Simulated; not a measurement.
# Mg3SnO (built on the sites of a database entry of Sr3SnO): phonon inputs changed

Which inputs matter for the phonons of Mg3SnO (built on the sites of a database entry of Sr3SnO), and which break the run?

Calculated with an electronic-structure code; DFT RPBE, scalar-relativistic, plane waves, PAW.

The structure was built from a prototype and need not be the compound's stable phase.

## (1) Starting point

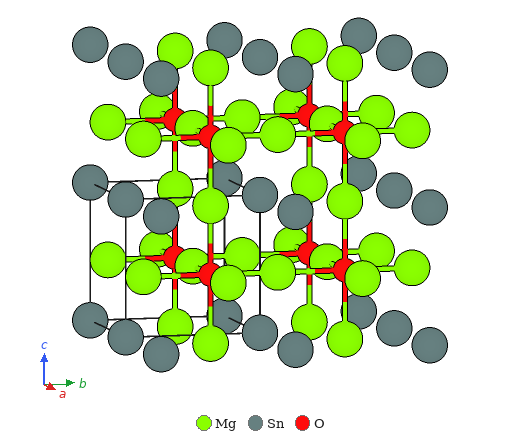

The starting structure, seen slightly off an axis (magnesium green, tin teal, oxygen red). 2×2×2 cells are drawn. Some periodic images of atoms are drawn too.

## (2) Modes at Γ

The cell comes from relaxations at this level that are not shown. The zone centre comes first: it holds the modes that light can see, as far as symmetry allows. No field response is asked, since the mesh shows no gap.

input.yaml reads:

```yaml
crystal:
  lattice:
    - [4.4372553971, 0.0, 0.0]
    - [0.0, 4.4372553971, 0.0]
    - [0.0, 0.0, 4.4372553971]
  atoms:
    - { symbol: Mg, position: [0.0, 0.5, 0.5] }
    - { symbol: Mg, position: [0.5, 0.0, 0.5] }
    - { symbol: Mg, position: [0.5, 0.5, 0.0] }
    - { symbol: Sn, position: [0.0, 0.0, 0.0] }
    - { symbol: O, position: [0.5, 0.5, 0.5] }
kpoints:
  mp_grid: { grid: [8, 8, 8] }
hamiltonian:
  xc: rpbe
scf:
  occupations: { method: methfessel_paxton, width: 0.2 }
output:
  eigenvalues: true
phonons:
  method: dfpt
```

The run is started by

```sh
$ dft run input.yaml --threads 8 --pin off --max-ram 14336MiB --backend cpu --events-out ev --progress --plain --runs-dir out
```

Numbers of over 12 decimals in the logs are rounded to 6 here.

What it wrote:

```text
zone centre: on kpoints.mp_grid the ground state, and the responses unless they are solved on pairs of k-points, stand on 125 of the mesh's 512 k-points, reduced under 8 symmetry operations, with k and −k counted as one. Each operation leaves every solved displacement unchanged or reverses it
Engine: dft, x86_64-unknown-linux-gnu
Pseudopotentials: kind: paw
Pseudopotential: Mg, paw, valence charge 10, recommended cutoff 420 eV (normal), Mg.paw
Pseudopotential: Sn, paw, valence charge 14, recommended cutoff 420 eV (normal), Sn.paw
Pseudopotential: O, paw, valence charge 6, recommended cutoff 420 eV (normal), O.paw
Functional definition: RPBE
  parameter kappa = 0.804
  parameter beta = 0.066725
  exchange = rpbe_x(kappa = kappa, mu = beta*pi^2/3)
  correlation = pbe_c(beta = beta)
Crystal: 5 atoms, lattice volume = 87.366 Å³
Basis set: ecut = 420 eV, 1743 PW (Γ), exchange–correlation on 60×60×60 points (8 copies of the dense FFT grid, shifted against one another)
Bands: 30, of which v1, the nominal top of the filled ones, is band 25 counted from 1 (24 counted from 0)
Symmetry: 48 space group operations
k-points: 125 of 512 (irreducible under 8 space group operations)
Non-local potential: Mg, projectors of the file, l = 0: 3, l = 1: 2, l = 2: 1
Non-local potential: Sn, projectors of the file, l = 0: 2, l = 1: 2, l = 2: 2, l = 3: 2
Non-local potential: O, projectors of the file, l = 0: 2, l = 1: 2, l = 2: 1
PAW form: soft (Blöchl's): semilocal exchange-correlation on the pseudo side does not see the compensation charge
PAW frozen core: Mg, regenerated for the run's functional, and the local potential with it (the file was generated under x = pbe(κ = 0.804, μ = 0.219515), c = pbe(β = 0.066725))
PAW frozen core: Sn, regenerated for the run's functional, and the local potential with it (the file was generated under x = pbe(κ = 0.804, μ = 0.219515), c = pbe(β = 0.066725))
PAW frozen core: O, regenerated for the run's functional, and the local potential with it (the file was generated under x = pbe(κ = 0.804, μ = 0.219515), c = pbe(β = 0.066725))
PAW one-centre angular grid: Mg, 110 points (default); XC on 64 Gauss nodes
PAW one-centre angular grid: Sn, 590 points (default); XC on 64 Gauss nodes
PAW one-centre angular grid: O, 110 points (default); XC on 64 Gauss nodes
Initial density: superposition of atomic densities (neutral atoms: chi_scale 0, normalization atom), corrected by the library's trained network
Initial wavefunctions: pseudopotential atomic-orbital guess
Functional: x = rpbe, c = pbe(β = 0.066725)
SCF iter   1: F=—  HF=-12384.355175 eV  |F-HF|=—  |Δ(HF+E_count)|=         —  Δρ=5.23e-3  dr2=6.09e-2  ethr=1.77e-3  ⟨swp⟩=6.2  Hψ=17295  notcnv=0
preconditioner: auto → Kerker (q_TF=auto, 2.486 Å⁻¹)  [metal: Δε(μ)=0.106 eV  Ē_g=7.533 eV  σ=0.200 eV  W_gap=0.43  n_scr=26 (ndim 8)  ℏωp=14.9 eV  f_vac=0.000  D(μ)=0.66/eV (n_scr^D=0)]
SCF iter   2: F=—  HF=-12384.344296 eV  |F-HF|=—  |Δ(HF+E_count)|=   1.09e-2  S|Δr|=    0.00e0  Δρ=2.92e-3  dr2=2.27e-2  ethr=1.22e-4  ⟨swp⟩=1.2  Hψ=4776  notcnv=0  defer=1
preconditioner: auto → Resta (q_TF=auto, 2.486 Å⁻¹)  ε∞=4.9  [insulator: Δε(μ)=0.138 eV  Ē_g=7.563 eV  σ=0.200 eV  W_gap=0.55  n_scr=26 (ndim 8)  ℏωp=14.9 eV  f_vac=0.000  D(μ)=0.68/eV (n_scr^D=0)  ε∞_Penn≈4.9]
SCF iter   3: F=—  HF=-12384.338551 eV  |F-HF|=—  |Δ(HF+E_count)|=   5.75e-3  S|Δr|=    0.00e0  Δρ=1.77e-3  dr2=6.58e-3  ethr=4.54e-5  ⟨swp⟩=2.0  Hψ=4481  notcnv=0  defer=1
SCF iter   4: F=—  HF=-12384.336909 eV  |F-HF|=—  |Δ(HF+E_count)|=   1.64e-3  S|Δr|=    0.00e0  Δρ=6.38e-4  dr2=3.10e-4  ethr=1.32e-5  ⟨swp⟩=2.0  Hψ=4358  notcnv=0  defer=9
SCF iter   5: F=—  HF=-12384.336857 eV  |F-HF|=—  |Δ(HF+E_count)|=   5.20e-5  S|Δr|=    0.00e0  Δρ=1.65e-4  dr2=3.30e-5  ethr=6.20e-7  ⟨swp⟩=2.0  Hψ=4711  notcnv=0  defer=6
SCF iter   6: F=—  HF=-12384.336858 eV  |F-HF|=—  |Δ(HF+E_count)|=   6.83e-7  S|Δr|=    0.00e0  Δρ=2.07e-5  dr2=4.64e-7  ethr=6.61e-8  ⟨swp⟩=2.0  Hψ=4602  notcnv=0  defer=9
SCF iter   7: F=—  HF=-12384.336857 eV  |F-HF|=—  |Δ(HF+E_count)|=   9.23e-7  S|Δr|=    0.00e0  Δρ=5.38e-6  dr2=1.69e-8  ethr=9.27e-10  ⟨swp⟩=2.0  Hψ=5329  notcnv=0  defer=9
SCF iter   8: F=—  HF=-12384.336857 eV  |F-HF|=—  |Δ(HF+E_count)|=   3.86e-9  S|Δr|=    0.00e0  Δρ=1.31e-6  dr2=1.33e-9  ethr=3.38e-11  ⟨swp⟩=2.0  Hψ=6822  notcnv=0  defer=9
SCF iter   9: F=—  HF=-12384.336857 eV  |F-HF|=—  |Δ(HF+E_count)|=  2.67e-10  S|Δr|=    0.00e0  Δρ=3.02e-7  dr2=8.16e-11  ethr=2.66e-12  ⟨swp⟩=2.6  Hψ=6196  notcnv=0  defer=9
SCF iter  10: F=-12384.336857 eV  HF=-12384.336857 eV  |F-HF|=0.00e0  |Δ(HF+E_count)|=  2.00e-11  S|Δr|=    0.00e0  Δρ=4.03e-8  dr2=1.29e-12  ethr=1.00e-12  ⟨swp⟩=8.7  Hψ=18483  notcnv=0
SCF 1 converged in 10 iterations: F = -12384.336857 eV  dr2 = 1.29e-12
  greatest PAW one-centre occupation: 1.000 electrons in one spin orbital (limit 2), on the Mg atom at site 1 (counted from 0), in its partial waves of l = 0
DFPT response loops at Γ: preconditioner auto → Kerker (q_TF=auto, 2.486 Å⁻¹) (partly filled bands, converged f_vac=0.000); β = 1.00, the filter's whole step (`scf.mixing.beta` (0.50) is not read by the response loops under this deck's `scf.mixing.preconditioner`; to damp them name `kerker` or `kerker_dos`, under which they read `scf.mixing.beta`, and type it under 1.00, their step now; both keys bind the ground state too); Broyden in place of MSR1
SCF converged after 10 iterations
Stability not checked: this state was not tested for a lower state beside it, because cold or Methfessel-Paxton smearing, or corrected tetrahedra, fill the levels in a way that the test cannot read (fill_not_monotonic; see scf.lower_state_search)
Free energy (F): -12384.336857 eV
Harris-Foulkes:  -12384.336857 eV  (|F-HF|=0.00e0)
Internal energy: -12384.337571 eV  (E = F + TS)
E sigma→0 (E₀):  -12384.337036 eV
Entropy (-TS):   0.000714 eV (0.143 meV/atom)
Fermi energy:    9.236050 eV
--- Per-component energies (eV) ---
  E_band       = -1087.969056
  E_kinetic    = 591.583941
  E_local      = -5708.866667  (includes V_loc(G=0)·N_el)
  E_nonlocal   = 299.642362
  E_hartree    = 2255.005587
  E_xc         = -545.533069
  E_vxc        = -303.583861  (∫ρ·V_xc dr)
  E_paw        = -5191.188440  (= ΣΔE_a)
  E_vpaw       = -476.758323  (= ΣTr[D̂ρ^β])
  E_aug_tail   = 0.002350  (compensation charges beyond the density's cutoff)
  E_ewald      = -4084.912385
  E_core_change = -0.071250  (= ΣΔE_core)
  E_smearing   = 0.000714  (= −TS)
  E_closure    = -0.000000  (closes the sum)
  Σ components = -12384.336857   (vs F -12384.336857, Δ=0.00e0)
--- Band table (eV; the first three rows and the last of 125) ---
  k-point 0: bands = [... 21 lower, 3.7506, 8.8618, 8.8618, 8.8618, 9.8213, 9.8213, 10.6582, 15.1470, ... 1 higher]
  k-point 1: bands = [... 21 lower, 3.7748, 7.7378, 8.8465, 8.8465, 9.9283, 10.3668, 11.6473, 14.3444, ... 1 higher]
  k-point 2: bands = [... 21 lower, 3.8349, 6.3900, 8.8022, 8.8022, 10.2397, 10.9429, 13.5732, 13.5732, ... 1 higher]
  k-point 124: bands = [... 21 lower, 3.3278, 5.9333, 5.9333, 5.9333, 10.7044, 10.7044, 10.7044, 12.7056, ... 1 higher]
--- Phonons (Γ-DFPT): 4 representative perturbations + reference, on 125 of 512 k-points (Σ response iterations 13) ---
  k mesh reduced under 8 symmetry operations, with k and −k counted as one. Each operation leaves every solved displacement unchanged or reverses it
  ASR residual: 1.003e-3 → 0.000e0 eV/Å²; symmetrization residual: 4.796e-6 eV/Å²
  ASR residual per site (eV/Å²): 7.65e-4 7.65e-4 7.65e-4 3.74e-5 1.00e-3
  Γ frequencies (cm⁻¹): 0.00 0.00 0.00 144.08 144.08 144.08 172.51 172.51 172.51 247.41 247.41 247.41 281.53 281.53 281.53
  non-analytic LO–TO correction: not included (Born effective charges unavailable; polar crystals: no LO–TO splitting at Γ)
```

The job ended after 15 s (8 threads of Intel Xeon Platinum 8375C at 2.90GHz (Ice Lake), shared host; peak memory 1.4 GiB; 1.7 min of CPU time).

In the SCF lines HF is the Harris–Foulkes energy and dr2 the Hartree energy of the density residual, in eV; the loop may stop once dr2 is under the threshold and the program's other checks hold. Hψ counts applications of the Hamiltonian.

This step gave:

```yaml
volume_per_atom: 17.47 Å³
gap_on_the_k_mesh: 0 eV
sum_rule_residual_before_enforcement: 0.001003 eV/Å²
point_group: m-3m
highest_optical_mode_at_the_zone_centre_no_lo_to_term: 281.5 cm⁻¹
lowest_optical_zone_centre_mode: 144.1 cm⁻¹
```

Patterns of degenerate modes are one choice out of their space. The modes at Γ (shares of kinetic energy by element, %):

```csv
mode,frequency (cm⁻¹),symmetry,Mg %,Sn %,O %
1,0.0,acoustic,35,57,8
2,0.0,acoustic,35,57,8
3,0.0,acoustic,35,57,8
4,144.1,T1u,58,40,1
5,144.1,T1u,58,40,1
6,144.1,T1u,58,40,1
7,172.5,T2u,100,0,0
8,172.5,T2u,100,0,0
9,172.5,T2u,100,0,0
10,247.4,T1u,40,1,59
11,247.4,T1u,40,1,59
12,247.4,T1u,40,1,59
13,281.5,T1u,66,1,32
14,281.5,T1u,66,1,32
15,281.5,T1u,66,1,32
```

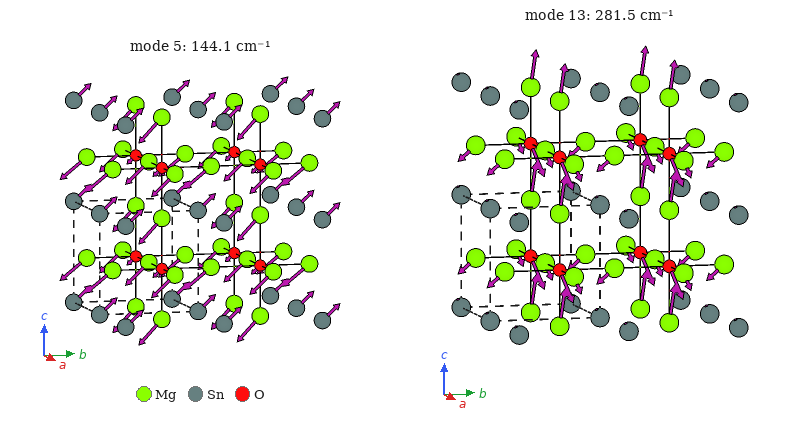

Displacement patterns of modes 5 and 13 at Γ; arrows are exaggerated. 2×2×2 cells are drawn. Some periodic images of atoms are drawn too.

Before it was imposed, the acoustic sum rule was missed by 0.0010 eV/Å². Small misses are needed for a sound result but don't prove that mesh and cutoff are converged. The lowest optical mode is real, 144 cm⁻¹.

## (3) The dispersion

Stability and thermal properties need the whole zone. Linear response on a 4×4×4 q mesh gives force constants as far as a supercell of that size would.

input.yaml, as its differences from that of step 2:

```diff
@@ -21 +21,8 @@
   method: dfpt
+  qmesh: [4, 4, 4]
+  temperatures: { t_max: 1000, t_step: 50 }
+  qpath:
+    path:
+      - [[0.0, 0.0, 0.0], [0.0, 0.5, 0.0], [0.5, 0.5, 0.0], [0.0, 0.0, 0.0], [0.5, 0.5, 0.5], [0.0, 0.5, 0.0]]
+      - [[0.5, 0.5, 0.5], [0.5, 0.5, 0.0]]
+    npoints: 10
```

What it wrote:

```text
[...]
Crystal: 5 atoms, lattice volume = 87.366 Å³
Basis set: ecut = 420 eV, 1743 PW (Γ), exchange–correlation on 60×60×60 points (8 copies of the dense FFT grid, shifted against one another)
Bands: 30, of which v1, the nominal top of the filled ones, is band 25 counted from 1 (24 counted from 0)
Symmetry: 48 space group operations
k-points: 35 of 512
[...]
SCF iter   1: F=—  HF=-12384.355209 eV  |F-HF|=—  |Δ(HF+E_count)|=         —  Δρ=5.22e-3  dr2=6.09e-2  ethr=1.77e-3  ⟨swp⟩=6.6  Hψ=4961  notcnv=0
[...]
SCF iter  10: F=-12384.336857 eV  HF=-12384.336857 eV  |F-HF|=1.82e-12  |Δ(HF+E_count)|=  2.00e-11  S|Δr|=    0.00e0  Δρ=4.05e-8  dr2=1.32e-12  ethr=1.00e-12  ⟨swp⟩=8.6  Hψ=5063  notcnv=0
SCF 1 converged in 10 iterations: F = -12384.336857 eV  dr2 = 1.32e-12
[...]
iter 1 solved again at ethr=1.50e-8 eV; its pass at ethr=3.10e-3 eV (dr2=7.50e-6 eV) is discarded
SCF iter   1: F=—  HF=-12384.336857 eV  |F-HF|=—  |Δ(HF+E_count)|=         —  Δρ=3.74e-7  dr2=7.63e-11  ethr=1.50e-8  ⟨swp⟩=4.0  Hψ=7825  notcnv=0
eigensolver tolerance schedule: the retry pair's looser diagonalisation over-reported the residual by 98369.50 of it (diagonalisation noise at 0.91 of the residual, at the tolerance the schedule requests for it); recorded, not acted on — ethr = c·dr2/N_el stays at c = 1.0e-1
[...]
SCF iter   2: F=—  HF=-12384.336857 eV  |F-HF|=—  |Δ(HF+E_count)|=   1.72e-7  S|Δr|=    0.00e0  Δρ=2.88e-7  dr2=4.95e-11  ethr=1.00e-12  ⟨swp⟩=3.0  Hψ=2301  notcnv=0
[...]
SCF iter   4: F=-12384.336857 eV  HF=-12384.336857 eV  |F-HF|=5.46e-12  |Δ(HF+E_count)|=  1.09e-11  S|Δr|=    0.00e0  Δρ=6.76e-8  dr2=2.35e-12  ethr=1.00e-12  ⟨swp⟩=4.5  Hψ=2724  notcnv=0
SCF 2 converged in 4 iterations: F = -12384.336857 eV  dr2 = 2.35e-12
[...]
phonons: the bands overlap, so this run is a metal and interpolates without the dipole-dipole term. If the crystal is really an insulator or semiconductor, its LO-TO splitting is missing
NSCF: frozen V_eff on 35 k-points
WARN: eigensolver did not converge (k=0): 1 band(s) unlocked after 20 sweeps at ethr=1.25e-12 eV (storage-precision floor; scheduled 1.00e-12 eV) (lowest unlocked band 29, counted from 0; max residual 3.36e-6 eV among the unlocked bands, 3.70e-6 eV over every band; other slots of this pass that fall short are told together in one closing line; warning suppressed until the next SCF loop or pass starts)
WARN: eigensolver did not converge in 3 slots of this pass, the one above among them; of largest residual over every band (k=31): 1 band(s) unlocked (lowest unlocked band 29, counted from 0; max residual 3.32e-5 eV among the unlocked bands, 3.32e-5 eV over every band); of lowest unlocked band (k=0): band 29
[...]
DFPT response loops at q = (0, 0, 0) (fractional): preconditioner auto → Kerker (q_TF=auto, 2.486 Å⁻¹) (partly filled bands, converged f_vac=0.000); β = 1.00, the filter's whole step (`scf.mixing.beta` (0.50) is not read by the response loops under this deck's `scf.mixing.preconditioner`; to damp them name `kerker` or `kerker_dos`, under which they read `scf.mixing.beta`, and type it under 1.00, their step now; both keys bind the ground state too); Broyden in place of MSR1
[...]
SCF converged after 10 iterations
[...]
Free energy (F): -12384.336857 eV
[...]
Internal energy: -12384.337571 eV  (E = F + TS)
E sigma→0 (E₀):  -12384.337036 eV
Entropy (-TS):   0.000714 eV (0.143 meV/atom)
Fermi energy:    9.236050 eV
[...]
--- Band table (eV; the first three rows and the last of 35) ---
  k-point 0: bands = [... 21 lower, 3.7506, 8.8618, 8.8618, 8.8618, 9.8213, 9.8213, 10.6582, 15.1470, ... 1 higher]
  k-point 1: bands = [... 21 lower, 3.7748, 7.7378, 8.8465, 8.8465, 9.9283, 10.3668, 11.6473, 14.3444, ... 1 higher]
  k-point 2: bands = [... 21 lower, 3.8349, 6.3900, 8.8022, 8.8022, 10.2397, 10.9429, 13.5732, 13.5732, ... 1 higher]
  k-point 34: bands = [... 21 lower, 3.3278, 5.9333, 5.9333, 5.9333, 10.7044, 10.7044, 10.7044, 12.7056, ... 1 higher]
--- Phonons (Γ-DFPT): 4 representative perturbations + reference (Σ response iterations 13) ---
  ASR residual: 9.999e-4 → 0.000e0 eV/Å²; symmetrization residual: 5.167e-6 eV/Å²
  ASR residual per site (eV/Å²): 7.67e-4 7.67e-4 7.67e-4 4.11e-5 1.00e-3
[...]
--- Phonons (arbitrary-q DFPT): 10 irreducible q on the 4×4×4 mesh ---
  q = [0.0000, 0.0000, 0.0000] (star 1, of the zone-centre solve; hermiticity 2.14e-6, symmetrization 1.82e-11): -0.00 0.00 0.00 144.08 144.08 144.08 172.51 172.51 172.51 247.41 247.41 247.41 281.53 281.53 281.53
  q = [0.0000, 0.0000, 0.2500] (star 6, 9 solved perturbations in 1560 linear systems a pass and spin channel, the states on 200 of 512 k-point pairs; hermiticity 1.62e-6, symmetrization 1.09e-12): 59.80 59.80 84.25 141.06 141.06 173.94 177.04 178.09 178.09 258.52 258.52 266.58 278.26 278.26 307.21
[...]
q = [0.0000, 0.2500, -0.5000] (star 12, 15 solved perturbations on 200 of 512 k-point pairs; hermiticity 1.86e-6, symmetrization 8.53e-11): 86.53 87.39 95.87 131.31 145.91 155.61 185.64 185.83 212.32 221.36 244.46 266.39 268.99 318.22 322.65
[...]
sum rule: each row above includes the acoustic sum rule's correction from the zone centre's row sums; it moved no ω² by more than (4.12 cm⁻¹)²
  mesh force constants: q→R imaginary residual 1.67e-18; ASR residual 9.999e-4 → 0.000e0 eV/Å²; symmetrization residual 2.665e-15 eV/Å²
  interpolated dispersion: 62 rows × 15 modes
  density of states and harmonic sums: on the 16×16×16 q-mesh, interpolated from the force constants of a 4×4×4 supercell (no non-analytic term)
  largest difference from the sums on the solved wave vectors: F 1.32e-2 eV, S 1.72e-5 and C_V 3.98e-6 eV/K
  zero-point energy: 0.179231 eV/cell   skipped modes (ω ≤ 0): 3   left out of the sums: 4.88e-5 of the cell's modes: C_V's classical limit lies that fraction below 3 k_B per atom; for a crystal, a wire or a layer, F and S can be off by more, and a phonons.interpolated_qmesh denser along its periods is the remedy for the sampling
```

It took 6 min on 8 threads; peak memory 3.1 GiB.

This step gave:

| Property | Result |
| --- | --- |
| sum-rule residual before enforcement | 1.00e-3 eV/Å² |
| lowest frequency on the path | 0 cm⁻¹ |
| highest frequency on the path or at a solved wavevector | 369.7 cm⁻¹ |
| mean frequency | 192.8 cm⁻¹ |
| Debye temperature (second moment) | 386 K |
| logarithmic mean frequency | 174.8 cm⁻¹ |
| lowest mode on the q mesh (acoustic modes at Γ apart) | 58.91 cm⁻¹ |
| zero-point energy per atom | 35.85 meV |
| heat capacity at 300 K | 23.02 J/(mol atoms K) |
| vibrational entropy at 300 K | 30.34 J/(mol atoms K) |

Frequencies (cm⁻¹) solved at each irreducible wavevector; negative means imaginary. Frequencies by wavevector, by row:

```csv
q in reciprocal lattice units,star,mode 1,mode 2,mode 3,mode 4,mode 13,mode 14,mode 15
0 0 0,1,0,0,0,144.1,281.5,281.5,281.5
0 0 0.25,6,59.8,59.8,84.2,141.1,278.3,278.3,307.2
0 0 -0.5,3,88.8,88.8,119,131.4,285.5,285.5,355.1
0 0.25 0.25,12,58.9,73.8,109.5,141,272.6,299.2,327.7
0 0.25 -0.5,12,86.5,87.4,95.9,131.3,269,318.2,322.6
0 -0.5 -0.5,3,59.1,79.9,79.9,97.5,262.6,294,346.8
0.25 0.25 0.25,8,80.4,80.4,105.4,134.5,268.5,301.9,327.9
0.25 0.25 -0.5,12,82.3,93.8,102.6,125,284.3,284.4,347
0.25 -0.5 -0.5,6,94,94,97.9,99.7,265.6,265.6,368
-0.5 -0.5 -0.5,1,100.5,100.5,100.5,105.6,284.5,284.5,365
```

Symmetry leaves 10 wavevectors to solve. The lowest mode among them, the acoustic zeros apart, lies at q = (0, 0.25, 0.25) and is real, 58.9 cm⁻¹.

[end of part 1 of 2]

[Logs are printed without paths, hosts, clocks, repeated set-up lines and the standing remarks that a program may print on its own settings, such as how far it seeks lower states.]

[Hosts, paths, dates, database ids (printed as entryN), source tags and the programs' standing remarks are cut or masked in the printed files.]
